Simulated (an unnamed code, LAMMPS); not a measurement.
# An extra electron or hole in a frame of Zn2+ PF6- in dimethyl carbonate and dimethyl sulfoxide from 300 K (135 atoms), part 3 of 5

Aim: add and remove one electron in a frame of Zn2+ PF6- in dimethyl carbonate and dimethyl sulfoxide from 300 K (135 atoms), with atoms held and relaxed, and read trapping energy and localisation.

unnamed code; Kohn-Sham DFT, PBE+D4, PAW (set soft_2), plane waves.

The cell: 27 C, 21 O, 66 H, 6 S, 2 P, 12 F and 1 Zn. The network of contacts between molecules at the start is that of the classical potential that made the cell. Sampling is at Γ alone, for a cell whose shortest periodic width is 12 Å. The liquid is relaxed first.

So far. Step 2 (Single point at the start): The r.m.s. force at the start is 0.93 eV/Å. Step 3 (Relaxation): The relaxation converged after 45 steps, 8.42 eV below its start, with a largest force component of 0.049 eV/Å.

## (4) Single point at the relaxed geometry

One more single point at the end of the walk gives the fuller output and checks the residual forces.

The input, input.yaml:

```yaml
crystal:
  lattice:
    - [11.7547, 0.0, 0.0]
    - [0.0, 11.7547, 0.0]
    - [0.0, 0.0, 11.7547]
  atoms:
    - { symbol: C, position: [0.50239, 0.44686, 0.10252] }
    - { symbol: O, position: [0.44375, 0.50597, 0.19375] }
    - { symbol: C, position: [0.51181, 0.55927, 0.2687] }
    - { symbol: O, position: [0.61506, 0.56605, 0.26351] }
    - { symbol: O, position: [0.44489, 0.60463, 0.34954] }
    - { symbol: C, position: [0.50508, 0.66984, 0.43527] }
    [... 123 atom lines left out ...]
    - { symbol: F, position: [0.9974, 0.95932, 0.76423] }
    - { symbol: F, position: [0.94931, 0.10884, 0.88431] }
    - { symbol: F, position: [0.86789, 0.93095, 0.91036] }
    - { symbol: F, position: [0.99917, 0.99903, 0.04067] }
    - { symbol: F, position: [0.04751, 0.84994, 0.92077] }
    - { symbol: Zn, position: [0.06826, 0.80668, 0.34435] }
kpoints:
  mp_grid: { grid: [1, 1, 1] }
hamiltonian:
  xc: pbe
  dispersion: d4
scf:
  occupations: { method: fixed }
output:
  forces: true
  stress: true
  populations: true
  dos:
    method: { smearing: { sigma: 0.15 } }
    de: 0.1
    projected: { site_lists: { C: [C], F: [F], H: [H], O: [O], P: [P] } }
  eigenvalues: true
  write_density: true
  write_potential: true
  volumetric_format: npy
  elf: true
```

Started as:

```console
$ dft run input.yaml --threads 4 --pin off --max-ram 12288MiB --backend cpu --events-out ev --progress --plain --runs-dir out
```

Numbers of over 12 decimals in the logs are rounded to 6 here.

The program printed:

```text
[...]
Crystal: 135 atoms, lattice volume = 1624.182 Å³
Basis set: ecut = 420 eV, 31559 PW (Γ), exchange–correlation on 160×160×160 points (8 copies of the dense FFT grid, shifted against one another)
Bands: 356, of which v1, the nominal top of the filled ones, is band 221 counted from 1 (220 counted from 0)
Symmetry: 1 space group operations
[...]
k-points: 1
[...]
SCF iter   1: F=—  HF=-39693.943075 eV  |F-HF|=—  |Δ(HF+E_count)|=         —  Δρ=5.29e-3  dr2=5.89e-1  ethr=1.77e-3  ⟨swp⟩=5.0  Hψ=1376  notcnv=0  defer=132
[...]
SCF iter  10: F=-39693.804353 eV  HF=-39693.804353 eV  |F-HF|=5.32e-8  |Δ(HF+E_count)|=   1.25e-8  Δρ=2.27e-6  dr2=8.19e-8  ethr=2.26e-11  ⟨swp⟩=26.0  Hψ=4035  notcnv=0
SCF 1 converged in 10 iterations: F = -39693.804353 eV  dr2 = 8.19e-8
[...]
WARN: The input density's exchange-correlation potential varies sharply where the density is thin. Do not read a vacuum level from v_tot or v_xc, or from such a field of the output density. On a cell that repeats whose density bears no net charge and no dipole along the vacuum's axis use v_es (v_loc + v_h of the components); [...]
SCF converged after 10 iterations
Free energy (F): -39693.804353 eV
[...]
Internal energy: -39693.804353 eV  (E = F + TS)
E sigma→0 (E₀):  -39693.804353 eV
Fermi energy:    -0.191980 eV
[...]
--- Forces (eV/Å), atoms counted from 1 ---
  atom   1  C      0.00065056     0.00046853     0.00197339
  atom   2  O      0.00868251    -0.00469938     0.00914424
  atom   3  C      0.00757268     0.02373102    -0.03194221
  atom   4  O     -0.00714066    -0.00995632     0.01197793
  atom   5  O      0.00455329    -0.00650880     0.00805925
  atom   6  C     -0.00776358    -0.00307963    -0.00673042
  atom   7  H     -0.00191208     0.00116672    -0.00110011
  atom   8  H     -0.00130534     0.00044230     0.00130386
  atom   9  H      0.00119427     0.00127085     0.00040686
  atom  10  H     -0.00141456     0.00035563     0.00195882
  atom  11  H      0.00053291     0.00093137     0.00108677
  atom  12  H      0.00131675     0.00015466    -0.00108646
  atom  13  C      0.01733046    -0.03187586    -0.00372138
  atom  14  O      0.00401271     0.00625399    -0.03382329
[...]
atom 134  F     -0.00364534     0.00841930     0.00264512
  atom 135  Zn    -0.00485234     0.00243156     0.01406969
  max |Σ_I F_I| component: 1.78e-4 eV/Å
--- Stress (GPa, compression-positive) ---
       -0.249213      -0.071690       0.092175
       -0.071691      -0.271836       0.015092
        0.092175       0.015092      -0.325793
  P = ⅓ Tr σ = -0.2823 GPa (-2.823 kbar)
--- Band table (eV) ---
[...]
--- Löwdin populations: 135 sites ---
  site symbol       q [e]
     0      C      4.2370
     1      O      6.2835
     2      C      3.2961
[...]
134     Zn     10.4977
  spilling = 0.014559 (of n_electrons = 442.000000)
```

Run time: 50 s. Hardware: 4 threads of Intel Xeon at 2.80GHz (Skylake/Cascade Lake), shared host; peak memory 2.1 GiB.

The program notes that the exchange-correlation potential is rough where the density is thin.

Read from the output:

* free energy: -39693.8044 eV
* free energy per atom: -294.0282 eV/atom
* SCF cycles: 10
* pressure: -0.2823 GPa
* r.m.s. force component: 0.00828 eV/Å
* longest force: 0.06705 eV/Å
* Fermi energy: -0.192 eV
* gap (highest filled to lowest empty level): 3.562 eV
* spilling of the projection: 0.01456

Löwdin charges by element and coordination (they lack the spilled electrons, 0.048 e an atom on average):

| element | coordination | atoms | mean charge (e) | spread | least | most |
| --- | --- | --- | --- | --- | --- | --- |
| C | all | 27 | -0.212 | 0.469 | -0.597 | 0.728 |
| C | 3 | 5 | 0.714 | 0.01 | 0.701 | 0.728 |
| C | 4 | 22 | -0.422 | 0.176 | -0.597 | -0.222 |
| F | all | 12 | -0.478 | 0.0029 | -0.483 | -0.474 |
| H | all | 66 | 0.218 | 0.0142 | 0.189 | 0.249 |
| O | all | 21 | -0.472 | 0.235 | -0.844 | -0.248 |
| O | 1 | 7 | -0.556 | 0.154 | -0.805 | -0.444 |
| O | 2 | 14 | -0.430 | 0.256 | -0.844 | -0.248 |
| P | all | 2 | 2.42 | 0.0018 | 2.42 | 2.42 |
| S | all | 6 | 1.18 | 0.0129 | 1.17 | 1.21 |
| Zn | all | 1 | 1.50 | 0 | 1.50 | 1.50 |

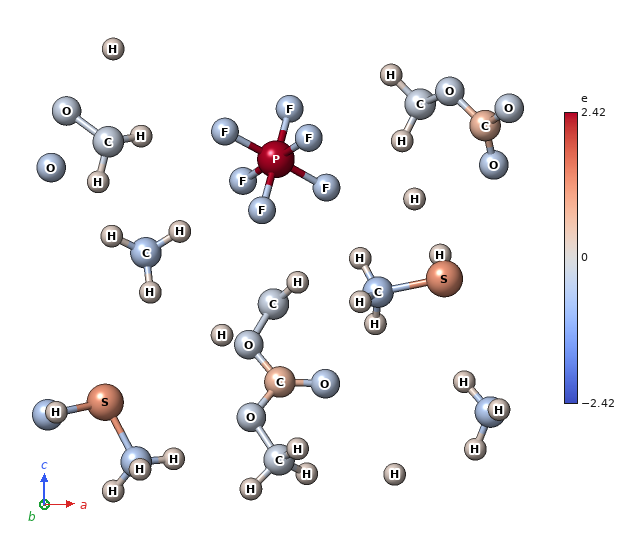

Atoms coloured by Löwdin charge. Drawn is a slice 4 Å thick, seen along the normal of the ac plane. Bonds to atoms that aren't drawn are left out.

States in the cell by windows of 1 eV, zero at the Fermi level; the larger projections on atomic orbitals stand beside the total:

| from (eV) | to (eV) | total | C p | O p | F p | H s |
| --- | --- | --- | --- | --- | --- | --- |
| -10 | -9 | 7.0 | 1.2 | 0.7 | 0.0 | 1.5 |
| -9 | -8 | 14.2 | 3.9 | 4.6 | 0.0 | 2.2 |
| -8 | -7 | 29.3 | 5.7 | 7.4 | 9.1 | 1.4 |
| -7 | -6 | 32.3 | 10.5 | 9.5 | 0.4 | 4.0 |
| -6 | -5 | 70.4 | 23.6 | 11.2 | 14.1 | 11.4 |
| -5 | -4 | 44.9 | 17.4 | 6.8 | 6.0 | 8.9 |
| -4 | -3 | 55.2 | 9.5 | 11.0 | 22.7 | 6.4 |
| -3 | -2 | 28.9 | 2.1 | 12.0 | 12.0 | 1.3 |
| -2 | -1 | 33.2 | 2.7 | 25.4 | 0.1 | 2.0 |
| -1 | 0 | 5.3 | 0.5 | 3.0 | 0.0 | 0.2 |
| 0 | 1 | 1.3 | 0.1 | 0.8 | 0.0 | 0.1 |
| 1 | 3 | 0.0 | 0.0 | 0.0 | 0.0 | 0.0 |
| 3 | 4 | 2.2 | 0.1 | 0.3 | 0.0 | 0.2 |
| 4 | 5 | 21.5 | 4.3 | 3.2 | 0.1 | 2.5 |

With fixed occupations the program's Fermi level is the highest filled level; weight inside the gap is the broadening of levels at its edges.

Between -26 and -10 eV lie 120 more states.

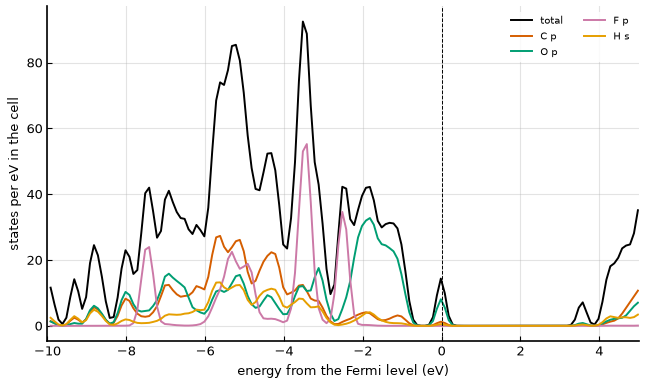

Total and projected density of states, with the broadening of the input.

Not all projections were asked for or kept, so they needn't add up to the total.

The levels nearest the highest filled one (over half full), pooled over k-points and spins:

| level less the highest filled one (eV) | occupation |
| --- | --- |
| -1.15 | 2 |
| -1.07 | 2 |
| -1.00 | 2 |
| -0.910 | 2 |
| -0.0288 | 2 |
| 0 | 2 |
| 3.56 | 0 |
| 4.16 | 0 |
| 4.28 | 0 |
| 4.36 | 0 |
| 4.50 | 0 |
| 4.57 | 0 |

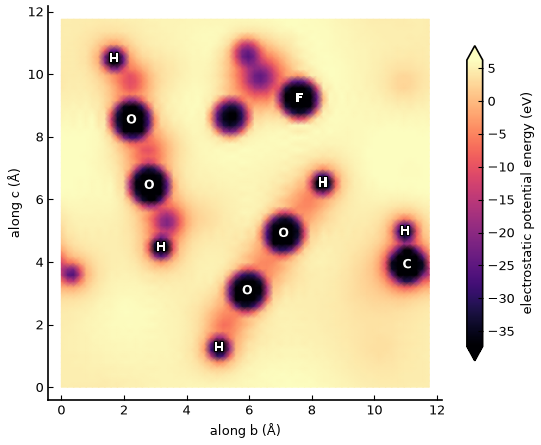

Electrostatic potential energy in the bc plane at fractional x = 0.435, with atoms of O and H and C and F within 0.2 Å of it. With pseudopotentials it is smooth inside the atoms' cores, unlike the true potential. The map starts off the cell's origin, so that atoms lie inside it.

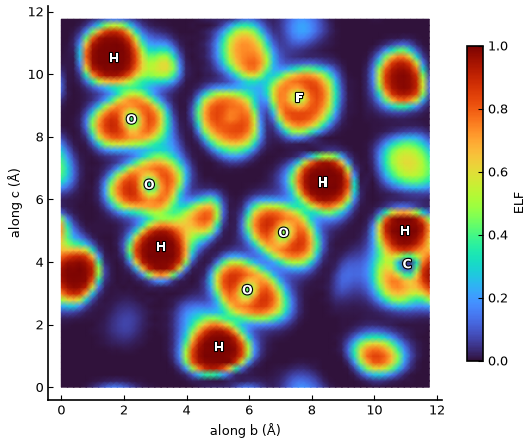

ELF in the bc plane at fractional x = 0.435, with atoms of O and H and C and F within 0.2 Å of it. It is the smooth field of the valence electrons, not physical close to the nuclei. The map starts off the cell's origin, so that atoms lie inside it.

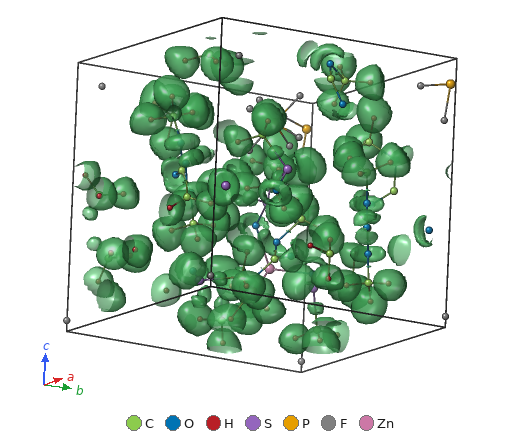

Surface of ELF = 0.85. Bonds to atoms that aren't drawn are left out.

Filled and empty levels are parted by 3.56 eV (at Γ alone); a semilocal functional tends to put such gaps too low. In a disordered cell it changes from sample to sample and from frame to frame. Mean Löwdin charges: C -0.21, F -0.48, H +0.22, O -0.47, P +2.42, S +1.18 e (they miss 1.5 % of the electrons, so they add up to more than the cell's charge).

## (5) An extra electron, atoms held

The electron count changes by one with the atoms held: a vertical process, on a uniform background, with spin and a narrow Fermi–Dirac smearing. Its energy against the neutral cell hangs on the program's zero of potential.

The input, input.yaml:

```yaml
crystal:
  lattice:
    - [11.7547, 0.0, 0.0]
    - [0.0, 11.7547, 0.0]
    - [0.0, 0.0, 11.7547]
  atoms:
    [... the 135 atom lines of step 4 ...]
total_charge: -1
kpoints:
  mp_grid: { grid: [1, 1, 1] }
hamiltonian:
  xc: pbe
  dispersion: d4
scf:
  occupations: { method: fermi_dirac, width: 0.01 }
  lower_state_search: "off"
output:
  forces: true
  stress: true
  populations: true
  dos:
    method: { smearing: { sigma: 0.15 } }
    de: 0.1
    projected: { site_lists: { C: [C], F: [F], H: [H], O: [O], P: [P] } }
  eigenvalues: true
  write_density: true
  write_potential: true
  volumetric_format: npy
magnetization:
  spin_polarized: true
  initial_magnetization: 1
```

The program printed:

```text
[...]
Crystal: 135 atoms, lattice volume = 1624.182 Å³
Basis set: ecut = 420 eV, 31559 PW (Γ), exchange–correlation on 160×160×160 points (8 copies of the dense FFT grid, shifted against one another)
Bands: 357, of which v1, the nominal top of the filled ones, is band 222 counted from 1 (221 counted from 0)
Symmetry: 1 space group operations
[...]
k-points: 1
[... 15 lines on functional and potentials left out ...]
Starting moments: Σ|m| = 1 μB on 135 of 135 sites
[...]
SCF iter   1: F=—  HF=-39775.446810 eV  |F-HF|=—  |Δ(HF+E_count)|=         —  Δρ=5.96e-2 (↑5.92e-2 ↓5.96e-2)  dr2=2.53e2  dr2_m=5.30e-2  M=1.000 μB ∫|m|=1.044 μB  β_m=1.00  ethr=3.10e-3  ⟨swp⟩=6.0  Hψ=3364  notcnv=0  defer=158
[...]
spin=Collinear: Resta preconditioning applied to the charge; magnetization (m = ρ↑ − ρ↓) channel mixes plain (no charge-response kernel on spin).
SCF iter   2: F=—  HF=-39718.707741 eV  |F-HF|=—  |Δ(HF+E_count)|=         —  Δρ=3.46e-2 (↑3.45e-2 ↓3.46e-2)  dr2=7.94e1  dr2_m=6.10e-3  M=1.000 μB ∫|m|=1.081 μB  β_m=0.30  ethr=3.10e-3  ⟨swp⟩=3.0  Hψ=1271  notcnv=0  defer=256
[...]
SCF iter   8: F=—  HF=-39690.224394 eV  |F-HF|=—  |Δ(HF+E_count)|=   5.11e-3  Δρ=3.20e-4 (↑3.20e-4 ↓2.97e-4)  dr2=4.30e-3  dr2_m=4.23e-4  M=0.998 μB ∫|m|=1.094 μB  β_m=0.30  ethr=4.81e-6  ⟨swp⟩=5.0  Hψ=761  notcnv=0  defer=258
[...]
spin-set hold released at iteration 8 (site moments contracting): the magnetisation degrees of freedom join the quasi-Newton model from the next iteration; the mixer history was flushed
SCF iter   9: F=—  HF=-39690.225419 eV  |F-HF|=—  |Δ(HF+E_count)|=   1.02e-3  Δρ=2.35e-4 (↑2.35e-4 ↓2.12e-4)  dr2=2.39e-3  dr2_m=2.56e-4  M=0.998 μB ∫|m|=1.095 μB  β_m=0.65  ethr=9.70e-7  ⟨swp⟩=2.5  Hψ=475  notcnv=0  defer=258
SCF iter  10: F=—  HF=-39690.227143 eV  |F-HF|=—  |Δ(HF+E_count)|=   1.72e-3  Δρ=8.48e-5 (↑8.48e-5 ↓6.71e-5)  dr2=4.00e-4  dr2_m=7.50e-6  M=0.996 μB ∫|m|=1.099 μB  β_m=0.63  ethr=5.40e-7  ⟨swp⟩=4.5  Hψ=913  notcnv=0  defer=258
[...]
SCF iter  16: F=-39690.226885 eV  HF=-39690.226885 eV  |F-HF|=8.44e-9  |Δ(HF+E_count)|=   2.57e-8  Δρ=5.53e-7 (↑5.53e-7 ↓5.52e-7)  dr2=2.65e-8  dr2_m=5.95e-10  M=0.996 μB ∫|m|=1.101 μB  β_m=0.71  ethr=2.26e-11  ⟨swp⟩=31.0  Hψ=8259  notcnv=0
SCF iter  17: F=-39690.226885 eV  HF=-39690.226885 eV  |F-HF|=3.39e-9  |Δ(HF+E_count)|=   2.07e-8  Δρ=2.55e-7 (↑2.55e-7 ↓2.30e-7)  dr2=7.34e-9  dr2_m=1.09e-10  M=0.996 μB ∫|m|=1.101 μB  ethr=5.97e-12  ⟨swp⟩=7.5  Hψ=4175  notcnv=0
SCF 1 converged in 17 iterations: F = -39690.226885 eV  dr2 = 7.34e-9
[...]
SCF converged after 17 iterations
Magnetization: 0.9960 μB (221.9980 up, 221.0020 down)
Absolute magnetization: 1.0938 μB (∫|ρ↑−ρ↓|, with the PAW one-centre terms)
[...]
Per-site moments (μB) at R_I (Å): [(9.43566113957104e-5, 0.450712), (0.000262932, 0.554772), (0.000695471, 0.502349), (0.000465685, 0.502349), (0.000261237, 0.554356), [...]
Free energy (F): -39690.226885 eV
[...]
Internal energy: -39690.226594 eV  (E = F + TS)
E sigma→0 (E₀):  -39690.226740 eV
Entropy (-TS):   -0.000291 eV (-0.002 meV/atom)
Fermi energy:    3.944060 eV
[...]
Σ components = -39690.226885   (vs F -39690.226885, Δ=0.00e0)
--- Forces (eV/Å), atoms counted from 1 ---
  atom   1  C     -0.03334917     0.04274569     0.05775336
  atom   2  O      0.03392890    -0.06498055    -0.06187723
  atom   3  C     -0.08543901     0.10241723     0.08435928
  atom   4  O      0.05244141    -0.04362952    -0.02276742
[...]
atom 135  Zn     0.24236174    -0.13238822    -0.14090045
  max |Σ_I F_I| component: 2.35e-5 eV/Å
--- Stress (GPa, compression-positive) ---
        0.048962      -0.119560       0.072410
       -0.119560       0.102070      -0.016248
        0.072410      -0.016248      -0.120692
  P = ⅓ Tr σ = 0.0101 GPa (0.101 kbar)
--- Band table (eV) ---
[...]
--- Löwdin populations: 135 sites ---
  site symbol       q [e]    m [muB]
     0      C      4.2397     0.0005
     1      O      6.2811     0.0003
     2      C      3.2996     0.0022
[...]
134     Zn     10.6526     0.1719
  spilling = 0.014720 (of n_electrons = 443.000000)
```

Wall time 91 s (4 threads); peak memory 3.4 GiB; 5.6 min of CPU time.

An extra electron, atoms held: the energy stands 3.58 eV above that of the reference, with a moment of 1.00 μB.

The levels nearest the highest filled one (over half full), pooled over k-points and spins:

| level less the highest filled one (eV) | occupation |
| --- | --- |
| -4.29 | 1 |
| -4.15 | 1 |
| -4.14 | 1 |
| 0 | 0.998 |
| 0.124 | 0.002 |
| 0.179 | 0 |
| 0.255 | 0 |
| 0.496 | 0 |

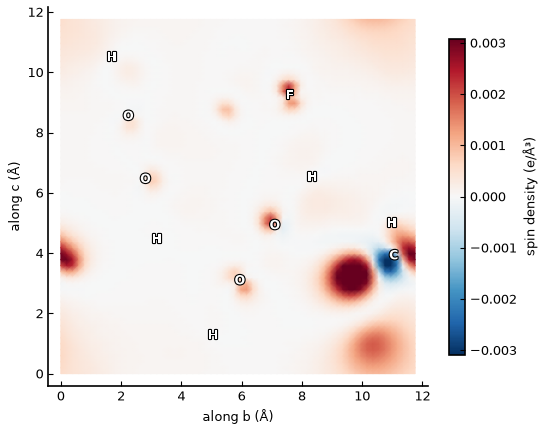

Spin density in the bc plane at fractional x = 0.435, with atoms of O and H and C and F within 0.2 Å of it. The map starts off the cell's origin, so that atoms lie inside it.

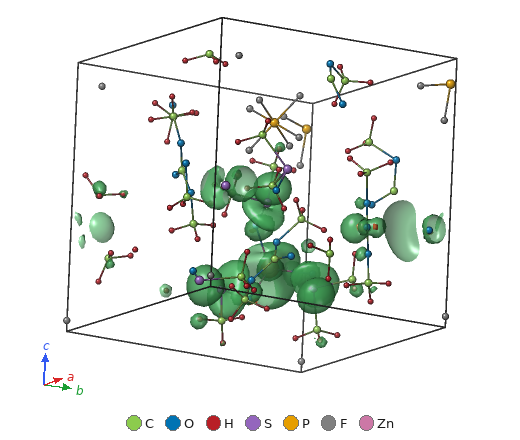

Surfaces of spin density = ±0.0077 e/Å³, which hold about 50 % of the integral of its size. The two colours are the two signs. Bonds to atoms that aren't drawn are left out.

(Part 3 of 5 ends here.)

[Logs are printed without paths, hosts, clocks, repeated set-up lines and the standing remarks that a program may print on its own settings, such as how far it seeks lower states.]

[Hosts, paths, dates, database ids (printed as entryN), source tags and the programs' standing remarks are cut or masked in the printed files.]
